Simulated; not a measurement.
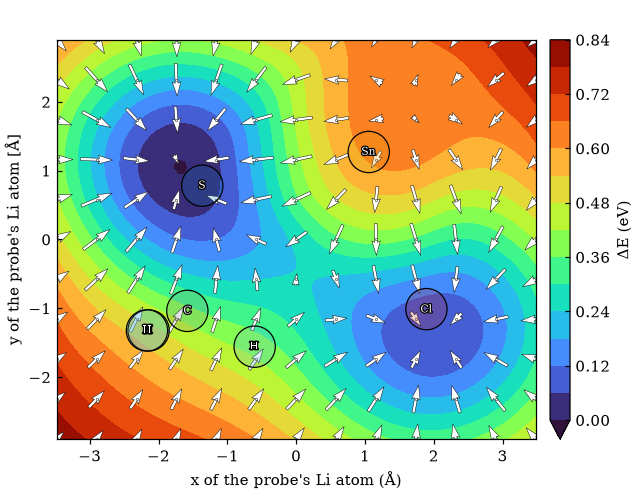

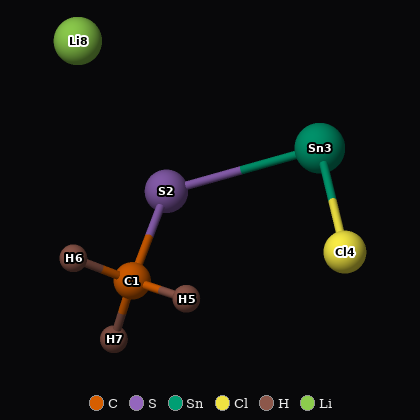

Energy landscape of CH₃ClSSn (SMILES C[S][Sn][Cl]) with the probe Li+. The probe is moved over a plane parallel to the molecule's main plane, 3.01 Å above it. First axis: x of the probe's Li atom. Second axis: y of the probe's Li atom. Nothing is relaxed (molecule and probe rigid). The grid has 13 × 11 points. All energies are given in eV relative to the lowest grid point. These are results of RKS PBE-D4/def2-SVP, not measurements.

Drawn: filled contours, dots at the grid points, arrows along the force (downhill), their lengths compressed, labelled circles for the molecule's atoms, projected on the plane. Between grid points the surface is interpolated. The second picture is the structure at the lowest point.

**Where are the wells?**

The lowest grid point is at x of the probe's Li atom = −1.74 Å, y of the probe's Li atom = 1.16 Å [nearest 1 S at 3.06 Å]. There is a further well near x of the probe's Li atom = 2.32 Å, y of the probe's Li atom = −1.16 Å [nearest 1 Cl at 3.04 Å] (0.08 eV above the lowest at that grid point). The highest grid point, x of the probe's Li atom = −3.48 Å, y of the probe's Li atom = −2.90 Å [nearest 1 H at 2.95 Å], lies 0.82 eV above the lowest. On the interpolated surface the easiest way out of the lowest well to the well at about x of the probe's Li atom = 2.01 Å, y of the probe's Li atom = −1.43 Å passes a barrier of about 0.24 eV. Fitted over the points near the minimum, the curvatures are about 0.28 and 0.34 eV/Å² along the soft and the stiff direction.

The values on the grid:

```tsv
y of the probe's Li atom ↓, x of the probe's Li atom →	−3.48	−2.90	−2.32	−1.74	−1.16	−0.58	0.00	0.58	1.16	1.74	2.32	2.90	3.48
2.90	0.61	0.52	0.45	0.42	0.43	0.48	0.54	0.59	0.63	0.65	0.69	0.74	0.80
2.32	0.50	0.37	0.27	0.22	0.25	0.33	0.45	0.57	0.63	0.64	0.64	0.68	0.75
1.74	0.42	0.26	0.13	0.07	0.11	0.24	0.43	0.57	0.64	0.65	0.62	0.63	0.70
1.16	0.39	0.21	0.06	0.00	0.05	0.21	0.40	0.54	0.61	0.61	0.57	0.56	0.63
0.58	0.42	0.25	0.10	0.03	0.06	0.18	0.35	0.47	0.52	0.51	0.45	0.46	0.53
0.00	0.50	0.34	0.21	0.13	0.12	0.17	0.26	0.34	0.38	0.35	0.30	0.33	0.42
−0.58	0.58	0.46	0.35	0.27	0.24	0.24	0.24	0.23	0.21	0.18	0.16	0.21	0.33
−1.16	0.66	0.56	0.49	0.42	0.36	0.33	0.28	0.21	0.13	0.08	0.08	0.15	0.28
−1.74	0.71	0.64	0.58	0.52	0.47	0.42	0.35	0.25	0.15	0.09	0.10	0.17	0.30
−2.32	0.77	0.70	0.65	0.60	0.56	0.51	0.43	0.33	0.24	0.19	0.20	0.26	0.37
−2.90	0.82	0.77	0.72	0.68	0.65	0.60	0.53	0.45	0.38	0.34	0.34	0.40	0.48
```

Each point was launched as `dft run input.yaml --threads 1 --pin off --max-ram 2560MiB --backend cpu --events-out ev --progress --plain --runs-dir out`. Time for the 143 points that were run: 10 min on 1 thread of Arm Neoverse V2, on a shared host.
